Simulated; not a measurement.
# Calculations on SiNH6F

Part 1: Relaxation

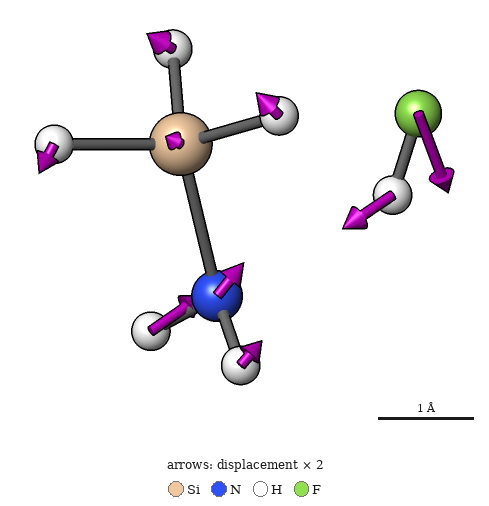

A relaxation of SiNH₆F. The starting structure is drawn; purple arrows show the displacements, magnified 2 times. The two geometries are superimposed by the best rigid fit.

A ball-and-stick model, seen at a tilt.

The run was meant to prepare an end point of a later path (reaction) calculation, from a guessed geometry; whether the relaxed structure still is that end point isn't judged here.

All numbers below come from an electronic-structure code, RKS PBE0-D4/def2-SVP. (no spin polarisation; force threshold 0.03 eV/Å; at most 50 steps)

> Which element moves most?

Fluorine: up to 0.53 Å, against 0.36 Å for hydrogen.

> What did the optimiser do to the structure, and how much energy did it gain?

The atom that moves furthest after the best rigid fit is the F atom (0.53 Å). Largest moves by element: F 0.53 Å, H 0.36 Å, N 0.23 Å, Si 0.12 Å. Some distances before and after: N–Si 1.798 → 1.769 Å, F–H 0.927 → 0.951 Å. Among the angles between lasting bonds that change: H–Si–H 114.4° → 112.2°. After 6 accepted moves (7 points after the start) the energy has fallen by 0.271 eV. The largest force component goes from 0.76 to 0.018 eV/Å. The line search rejected the trial step at point 3 of the run, counted from 0. The run took 17 s on 1 thread of Arm Neoverse V2, on a shared host, peak memory 0.14 GiB.

Limits of the set-up: the start holds two separate molecules, 2.2 Å apart at their closest, whose relative position is a soft coordinate.

Part 2: Relaxation

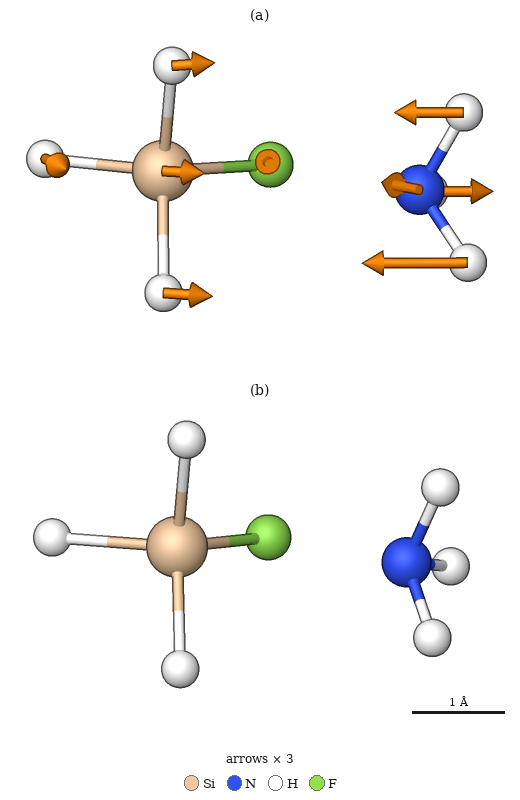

The structure of SiNH$_{6}$F before (top) and after (bottom) a relaxation, at one scale. The orange arrows give the displacements, magnified 3 times.

The picture is a ball-and-stick view, seen at a tilt.

The run was meant to prepare an end point of a later path (reaction) calculation, from a guessed geometry; whether the relaxed structure still is that end point isn't judged here.

Theory: RKS PBE0-D4/def2-SVP. Set-up: no spin polarisation; force threshold 0.03 eV/Å; at most 50 steps.

### What changed between the two?

The largest move after the best rigid fit is that of an H atom, 0.39 Å. Largest moves by element: H 0.39 Å, N 0.21 Å, Si 0.16 Å, F 0.14 Å. Among the contacts that change: N–Si 3.016 → 2.664 Å, F–Si 1.615 → 1.637 Å, H–N 1.037 → 1.019 Å. Among the angles between lasting bonds that change: H–Si–F 105.0° → 101.9°, H–Si–F 110.4° → 113.5°, H–Si–H 108.6° → 105.8°. The energy falls by 1.29 kcal/mol in 8 geometry steps. The largest force component goes from 0.58 to 0.0089 eV/Å. Cost: 21 s on 1 thread of Arm Neoverse V2 (shared host), peak memory 0.14 GiB.

Part 3: Path

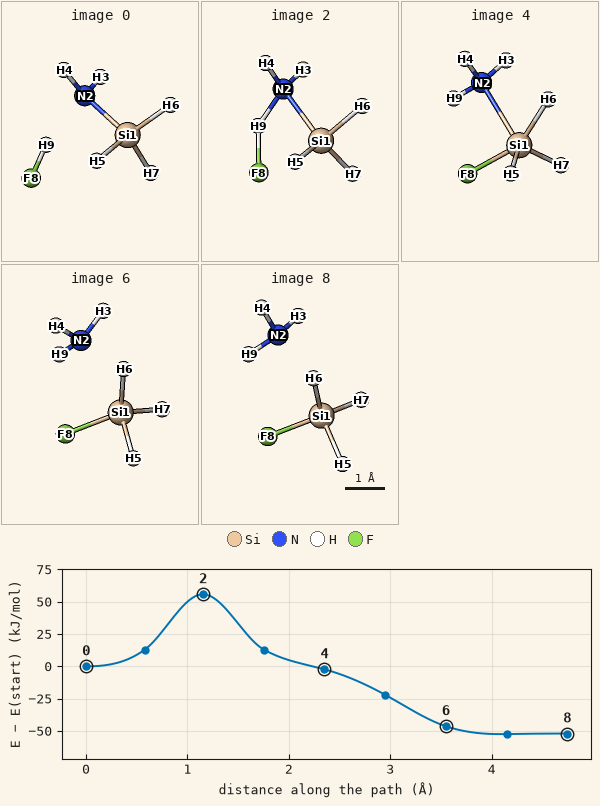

A nudged-elastic-band calculation for SiNH6F. Images are numbered from 0 (start) to 8 (end). The picture is a ball-and-stick view, seen at a tilt.

These are results of RKS PBE0-D4/def2-SVP, not measurements. Set-up: 7 movable images; climbing image; force threshold 0.05 eV/Å; iteration limit 60; starting path through a guess of the saddle point.

Read off the barrier and say what moves.

Answer. The energy climbs by 55.8 kJ/mol to image 2 and then falls by 107.8 kJ/mol, so the end point sits at −52.0 kJ/mol. Image 7 lies below both ends, at −52.4 kJ/mol, which points to an intermediate minimum that so few images don't resolve. Breaking: F8–H9 (0.95 → 1.23 at the top → 2.40 Å), Si1–N2 (1.77 → 1.88 at the top → 2.66 Å). Forming: N2–H9 (1.70 → 1.20 at the top → 1.02 Å), Si1–F8 (3.16 → 2.07 at the top → 1.64 Å). The band converged in 13 iterations, with a climbing image at the top. At the top, the vibrational analysis gives one imaginary mode (658i cm⁻¹), as a transition state must have.

Cost: 3.2 min on 1 thread of Arm Neoverse V2, with other jobs on the host, peak memory 0.14 GiB.
